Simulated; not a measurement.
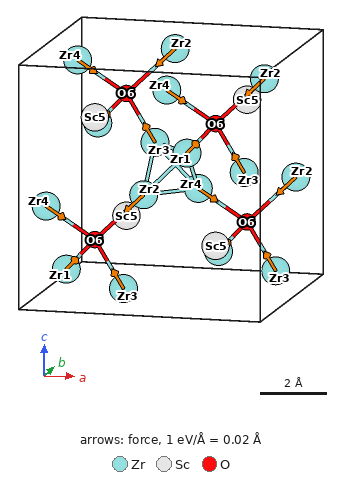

Starting geometry of solid Zr$_{4}$ScO (a generated structure, set up in F-43m) (coarse preliminary run) with the computed forces as orange arrows. A ball-and-stick model of the conventional cell (4 times the calculation's cell), seen slightly off an axis. Lengths and directions refer to the drawn axes.

All numbers below come from DFT PBE, scalar-relativistic, plane waves, PAW. Settings: plane-wave cutoff 420 eV; k-point mesh 4 × 4 × 4; occupations gaussian; smearing width 0.1 eV; no spin polarisation; cell and atoms relaxed; force threshold 0.04 eV/Å; at most 70 steps.

> What follows when this structure is relaxed?

It isn't relaxed: the largest force vector, on Zr atoms, is 44.07 eV/Å. The atoms end up moving mostly along the starting forces (cosine between the two patterns 1.00). After 9 accepted moves (12 points after the start) the energy has fallen by 5117 meV per atom. Largest force component: 25 eV/Å at the start, 0.003 eV/Å at the end. Pressure: 116.27 GPa at the start and 0.00 GPa at the end. The line search rejected the trial step at point 5 of the run, counted from 0. At 2 points the geometry stayed and the basis and grid were re-selected for the new cell (energy shift of 75.1 meV per atom at most each time). The largest moves relative to the cell, 0.41 Å, are those of Zr1, Zr2, Zr3 and Zr4. Zr2 goes along [−1 −1 −1]. Sc and O stay in place. Cell: a = b = c 7.591 → 8.986 Å (+18.4 %). Volume +65.9 %. Near-neighbour distances that change, for instance: Zr1–Zr2 1.927 → 2.951 Å, Zr1–Sc5 3.100 → 3.704 Å, Zr1–Zr2 (another image) 3.441 → 3.403 Å, Zr1–O6 2.107 → 2.084 Å. The space group stays F-43m (No. 216). Cost: 35 s on 1 thread of Intel(R) Xeon(R) 6975P-C (Granite Rapids) (shared host), peak memory 0.47 GiB.
